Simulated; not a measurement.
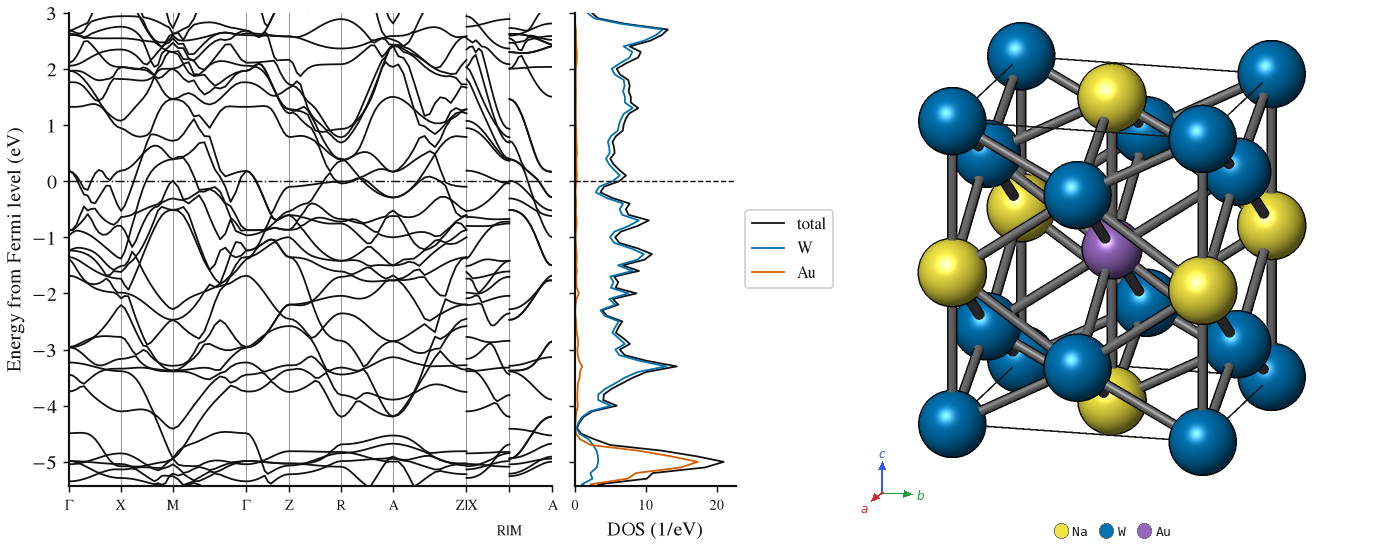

Band structure and density of states, beside the structure. Energies are counted from the Fermi level. The partial curves are projected on Löwdin-orthogonalised atomic shells.

The material is Na₂W₅Au, space group P4/mmm (No. 123), 8 atoms in the cell; a = 4.86 Å, b = 4.86 Å, c = 5.87 Å, α = 90.00°, β = 90.00°, γ = 90.00°.

DFT PBE, scalar-relativistic, plane waves, PAW, no spin polarisation, 8×8×6 k mesh, 420 eV cutoff, Gaussian smearing of 0.1 eV.

### Is there a gap at the Fermi level?

A metal: bands cross the Fermi level along this path.

### Which states dominate at the Fermi level?

By projected weight, the states within 0.3 eV of the Fermi level are W almost alone.

The structure is an invented one, so it need not be a known or stable phase. Spin-orbit coupling is left out, which matters for Au and W.

Time and hardware: the PBE single point behind this (8 atoms in its input) needed 10 min of wall time on one thread of Intel Xeon at 2.5 GHz (Skylake/Cascade Lake), with a peak memory of 1 GiB. The host was shared, so the time is rough. The program was a development build.
